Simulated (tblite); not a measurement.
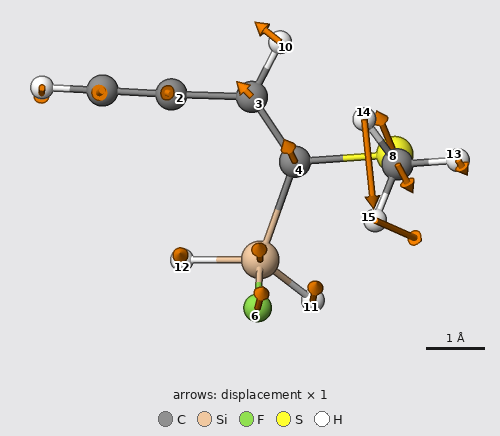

This is a relaxation of C₅H₇FSSi. The starting structure is drawn; orange arrows show the displacements, at their true length. The two geometries are superimposed by the best rigid fit.

Style: ball-and-stick. Shown at a tilt.

The calculation used GFN2-xTB geometry optimisation, gas phase (tblite). 

Question: Which element moves most?

Answer: Hydrogen: up to 1.59 Å, against 1.07 Å for sulfur.

Question: What happened in the run?

Answer: The largest move after the best rigid fit is that of an H atom, 1.59 Å. Largest moves by element: H 1.59 Å, S 1.07 Å, F 0.72 Å, C 0.64 Å, Si 0.62 Å. Near-neighbour distances that change, for instance: H–Si 1.485 → 1.448 Å, C–Si 1.856 → 1.888 Å, C–H 1.104 → 1.086 Å, C–H 1.062 → 1.049 Å. Bond angles that change, for instance: H–Si–H 108.1° → 115.9°, Si–C–S 114.8° → 121.3°, C–S–C 99.6° → 104.1°. Among other motions, groups turn about C–S by about 70°. After 170 geometry steps the energy has fallen by 0.237 eV. The run took 4.5 s on 1 thread of Intel(R) Xeon(R) Processor @ 2.50GHz, with other jobs on the host.
